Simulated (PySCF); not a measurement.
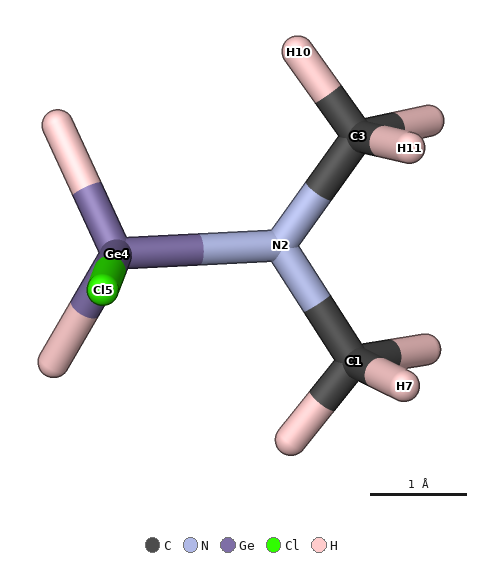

The input geometry (stick view, seen at a tilt; atoms are numbered from 1 in the order of the input). Sticks mark near contacts. Bond lengths as drawn: Cl–Ge 2.12 Å, C–H 1.09 to 1.10 Å, C–N 1.45 Å, Ge–H 1.51 Å and Ge–N 1.82 Å.

# Excited-state calculation, with input and output: C2H8ClGeN

System: C2H8ClGeN.
Method: TDDFT PBE0/def2-SVPD, vertical, gas phase, core orbitals frozen in the response (PySCF 2.14.0).

The geometry comes from this level: GFN2-xTB.

**The input**
```
{"job": {"kind": "uv", "xc": "PBE0", "basis": "def2-SVPD", "nstates": 6, "ntriplets": 2}, "charge": 0, "multiplicity": 1}
C     -0.923379    -1.035211    -0.547136
N     -0.191512    -0.097487     0.276820
C     -0.816096     1.207448     0.309315
Ge     1.619591    -0.231354     0.400632
Cl     2.655178     0.397661    -1.344765
H     -1.938467    -1.149872    -0.157999
H     -0.991455    -0.710473    -1.593085
H     -0.425332    -2.004539    -0.516306
H     -1.824865     1.121518     0.722057
H     -0.231479     1.869021     0.948996
H     -0.890788     1.660378    -0.687173
H      1.921977    -1.688388     0.630522
H      2.032237     0.661784     1.540395
```

The first line tells a small driver script what to run in PySCF; the rest is the geometry in Å.

Hardware: 1 CPU thread, shared host.

Run as:
```bash
OMP_NUM_THREADS=1 python <driver script> task.json out
```

**Output**
```
coarse grid: 48992 points
cycle   1  E = -2671.9064787022  dE = -2.754e-01  |g| = 5.165e-01  |ddm| = 4.676e+00
cycle   2  E = -2671.8743897855  dE =  3.209e-02  |g| = 6.727e-01  |ddm| = 1.742e+00
cycle   3  E = -2671.9533673561  dE = -7.898e-02  |g| = 8.376e-02  |ddm| = 9.581e-01
cycle   4  E = -2671.9547233315  dE = -1.356e-03  |g| = 2.984e-02  |ddm| = 1.369e-01
cycle   5  E = -2671.9549119714  dE = -1.886e-04  |g| = 5.583e-03  |ddm| = 4.321e-02
cycle   6  E = -2671.9549201558  dE = -8.184e-06  |g| = 9.417e-04  |ddm| = 1.092e-02
final grid: 101168 points
cycle   7  E = -2671.9549083697  dE = -8.583e-08  |g| = 9.681e-04  |ddm| = 6.822e-03
cycle   8  E = -2671.9549083340  dE =  3.571e-08  |g| = 1.142e-03  |ddm| = 4.010e-03
cycle   9  E = -2671.9549086016  dE = -2.676e-07  |g| = 1.032e-04  |ddm| = 1.936e-03
cycle  10  E = -2671.9549086035  dE = -1.949e-09  |g| = 1.385e-05  |ddm| = 1.656e-04
cycle  11  E = -2671.9549086035  dE = -3.092e-11  |g| = 6.248e-06  |ddm| = 2.247e-05
```

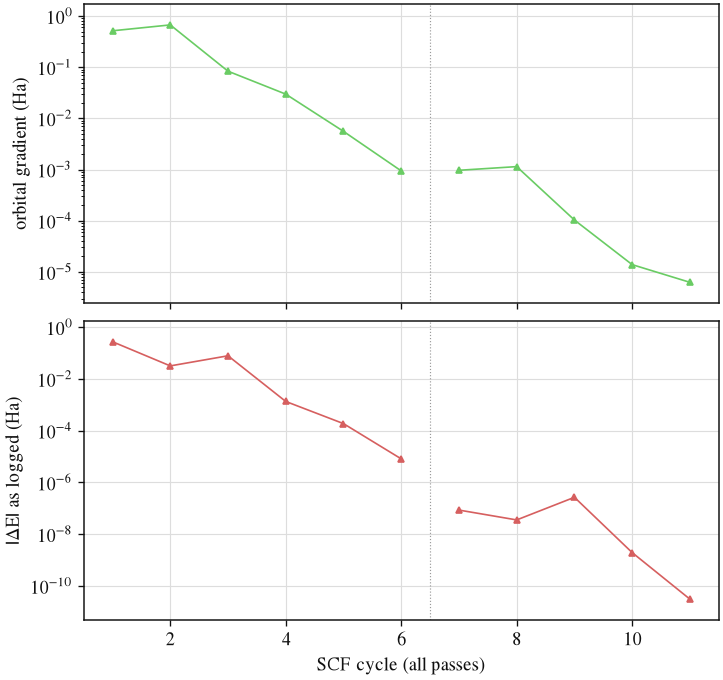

Convergence of the self-consistent field: orbital gradient and size of the energy change against the SCF cycle. The dotted line marks the change from a coarse to the final integration grid. The first 6 cycles use a coarse grid, the final grid takes over at cycle 7, and the field converges after 11 cycles in all.

```
converged SCF energy = -2671.9549086035

Static polarisability (au): isotropic 77.453, principal 72.087 72.366 87.907

Singlet excitations
state   eV       nm        f      main configurations
  1   5.7261    216.5   0.01781   H->L 0.59, H->L+1 0.38
  2   5.8177    213.1   0.07674   H->L+1 0.54, H->L 0.40
  3   6.2993    196.8   0.01120   H->L+2 0.89
  4   6.8772    180.3   0.02551   H->L+3 0.93
  5   6.9824    177.6   0.00002   H->L+4 0.81, H->L+5 0.18
  6   7.2177    171.8   0.00065   H->L+5 0.80, H->L+4 0.18

Triplet excitations (Tamm-Dancoff, eV): 5.1318 5.6368
```

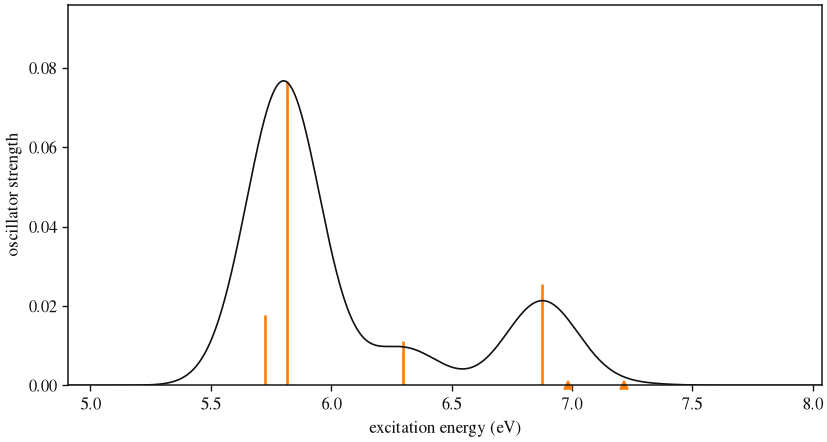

Computed excitations as sticks (degenerate states added up, dark ones marked on the axis), with a Gaussian envelope of 0.35 eV full width at half maximum, scaled to the tallest. Of the 6 states the lowest lies at 5.73 eV (f = 0.018); the strongest line is at 5.82 eV, or 213 nm (f = 0.077).

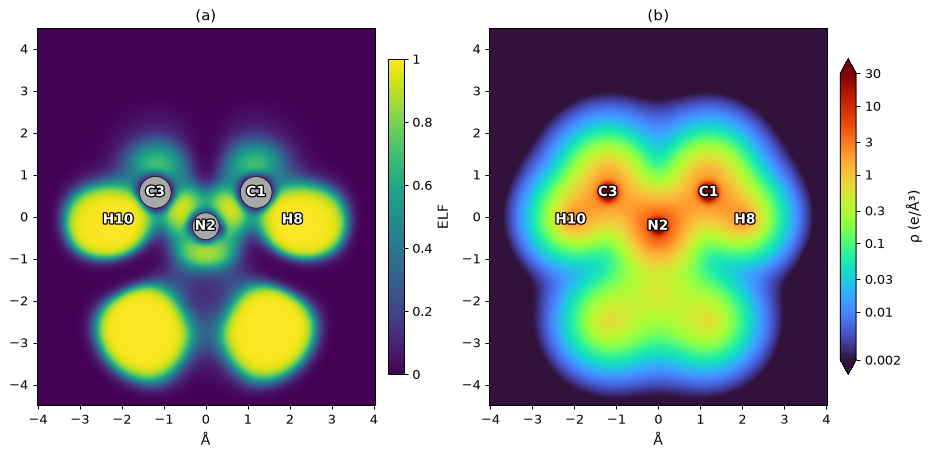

(a) ELF; (b) total electron density on the plane of atoms C1, N2 and C3. Grey discs, where drawn, cover atomic cores.

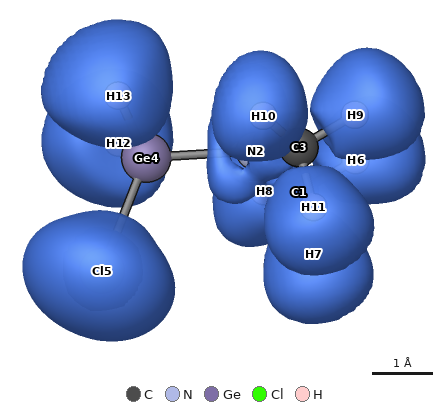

Isosurface of the electron localisation function at 0.75 (blue), seen from the side. Only the valence region is drawn (cores and ρ < 0.01 e/Å³ removed). Profiles from the grid: C–N (1.45 Å): the ELF peaks at about 0.95 between the atoms, which marks localised, shared-pair bonding. Ge–N (1.82 Å): the ELF peaks at about 0.90 in the valence shell of N, 0.6 Å from its nucleus, and is about 0.50 at the midpoint.

**Results in brief**

```json
{"quantity": "outcome", "value": "converged"}
{"quantity": "total energy", "value": "−2671.954909 hartree"}
{"quantity": "HOMO", "value": "−6.66 eV"}
{"quantity": "LUMO", "value": "0.10 eV"}
{"quantity": "dipole moment", "value": "1.87 D"}
{"quantity": "mean polarisability", "value": "77.45 a.u."}
{"quantity": "lowest singlet excitation", "value": "5.73 eV"}
{"quantity": "wall time", "value": "39 s"}
{"quantity": "peak memory", "value": "0.8 GiB"}
```

Spin–orbit coupling is left out, which matters for the heavy atoms.

Hardware: one thread of Intel Xeon Platinum 8259CL. The machine was shared with other jobs.
